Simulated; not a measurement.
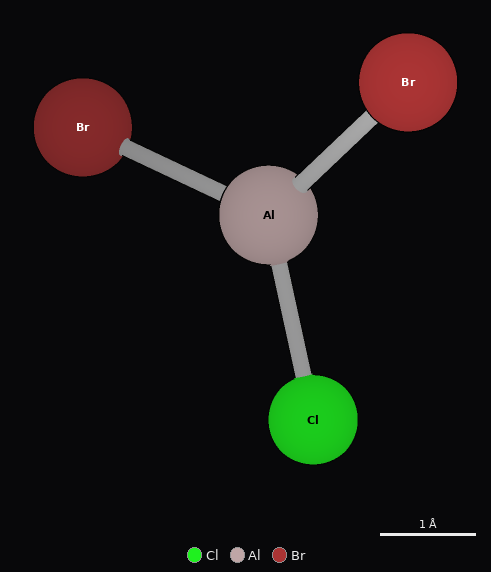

This is the input geometry for a relaxation of AlBr₂Cl (coarse preliminary run). A ball-and-stick model, seen at a tilt.

The start comes from a force field.

Level of theory: RKS PBE-D4/def2-SVP.

Input file:
```yaml
crystal:
  periodic: [false, false, false]
  atoms:
    - {symbol: Cl, position_ang: [-0.034100, 0.509300, 2.187800]}
    - {symbol: Al, position_ang: [-0.017400, -0.002300, 0.035800]}
    - {symbol: Br, position_ang: [1.216600, -1.882500, -0.675200]}
    - {symbol: Br, position_ang: [-1.109600, 1.315200, -1.568600]}
basis:
  gaussian: {orbitals: def2-SVP}
hamiltonian: {xc: pbe, dispersion: d4}
relax: {f_tol: 0.03, max_steps: 200}
```

Run as
```bash
dft run in.yaml --threads 2 --pin off --events-out ev --progress --plain --max-ram 32768MiB --backend cpu
```

Question: Where does the relaxation end?

Answer: After 2 geometry steps the energy has fallen by 0.252 eV. Largest force component: 1.6 eV/Å at the start, 0.03 eV/Å at the end. The largest move after the best rigid fit is that of Cl1, 0.13 Å. By element the largest moves are Cl 0.13 Å, Br 0.12 Å, Al 0.03 Å. Near-neighbour distances that change, for instance: Cl1–Al2 2.212 → 2.095 Å, Al2–Br3 2.359 → 2.245 Å, Al2–Br4 2.346 → 2.245 Å. Among the angles between lasting bonds that change: Cl1–Al2–Br4 122.1° → 119.6°. The run took of the order of 10 core-seconds on a shared host.

The structure at the end:

```xyz
4

Cl   -0.0504    0.4944    2.0579
Al    0.0107   -0.0093    0.0247
Br    1.1681   -1.8159   -0.6355
Br   -1.0729    1.2705   -1.4673
```

After the run, drawn alike:

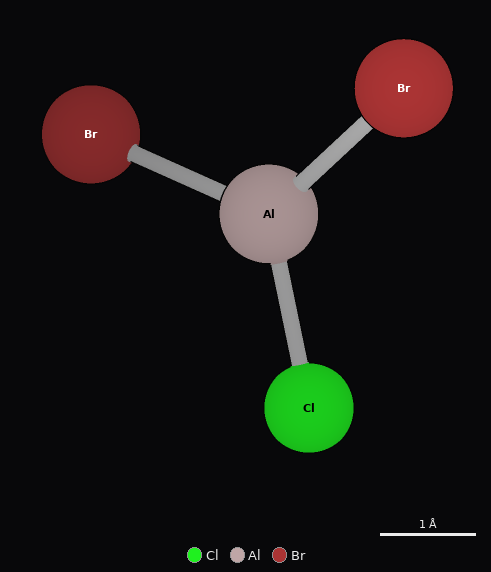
